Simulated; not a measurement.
## 1T-MgI2 3 layers, AA: dipole of the cell against applied field, fitted and tested on a withheld row

System: 1T-MgI2 3 layers, AA, 6 I and 3 Mg in the cell. Cell as run: a = 4.133, b = 4.133, c = 35.047 Å, angles 90.0, 90.0, 120.0°, 9 atoms. From the study “3-layer 1T-MgI2 (AA) in a perpendicular field”.

Method: plane-wave DFT, PBE-D4, built-in PAW; response to a field along the normal, atoms held. The program's warnings: xc potential rough in thin density. Semilocal functionals give gaps that are too small, and excitons are not included. The field series itself is without spin-orbit coupling.

Computed values, one withheld:

```tsv
applied field (V/Å)	dipole of the cell (e·Å)
-0.2	?
-0.1	-0.1268
0	0.0000
0.1	0.1268
0.2	0.2536
0.35	0.4440
```

Choose a law, fit it, and give the withheld dipole of the cell (applied field = -0.2 V/Å).

**Law.** In a weak field the induced dipole is proportional to the field, so the points should lie on a straight line whose intercept is the permanent dipole. In symbols, p = c0 + c1 F, with dipole of the cell in e·Å.

**Fit.** Least squares on 5 rows: the means are 0.11 for F and 0.13952 for the value; the sums about the means are Sxx = 0.122 and Sxy = 0.154744. So c1 = Sxy/Sxx = 1.26839 and c0 = 0.13952 − c1 × 0.11 = -3.2787e-6.

```tsv
applied field (V/Å)	computed	fit	computed − fit
-0.1	-0.1268	-0.12684	0.00004
0	0.0000	0.00000	0.00000
0.1	0.1268	0.12684	-0.00004
0.2	0.2536	0.25367	-0.00007
0.35	0.4440	0.44393	0.00007
```

The slope, 1.27 e Å²/V, is the response of the cell; times 14.40 eV Å it is a polarisability volume α of 18.3 Å³. Over the cell's area of 14.79 Å², 4πα/A = 15.5 Å, which in a slab model is d (1 − 1/ε).

**Prediction.** At applied field = -0.2 V/Å the law predicts -0.25368 e·Å. The computed value is -0.2536 e·Å, 0.00008 above the prediction (under 0.1 % of it). The row lies beyond the fitted rows, so this is an extrapolation. The miss is 1.6 times the rms residual of the fit, 0.00005.

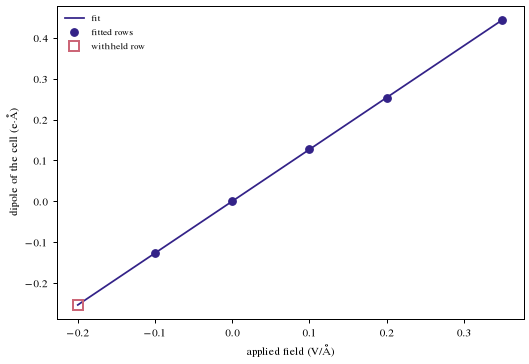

The rows, the fitted law and the withheld row.

Wall times in the study that this comes from, which may hold more runs than are used here (PBE-D4, MgI2, 9 atoms, k-mesh 12×12×1, cutoff 420 eV), all on 4 threads of Arm Neoverse V1, shared host:

| run | runs | wall time |
| --- | --- | --- |
| SCF, bands and DOS | 2 | 73 to 81 s each |
| SCF and bands | 4 | 65 to 66 s each |

[Logs are printed without paths, hosts, clocks, repeated set-up lines and the standing remarks that a program may print on its own settings, such as how far it seeks lower states.]

[Hosts, paths, dates, database ids (printed as entryN), source tags and the programs' standing remarks are cut or masked in the printed files.]

[Maps of the electrostatic potential energy from the program leave out the sawtooth potential of an applied field or a dipole correction, so their vacuum need not be flat; planar profiles and work functions include it.]
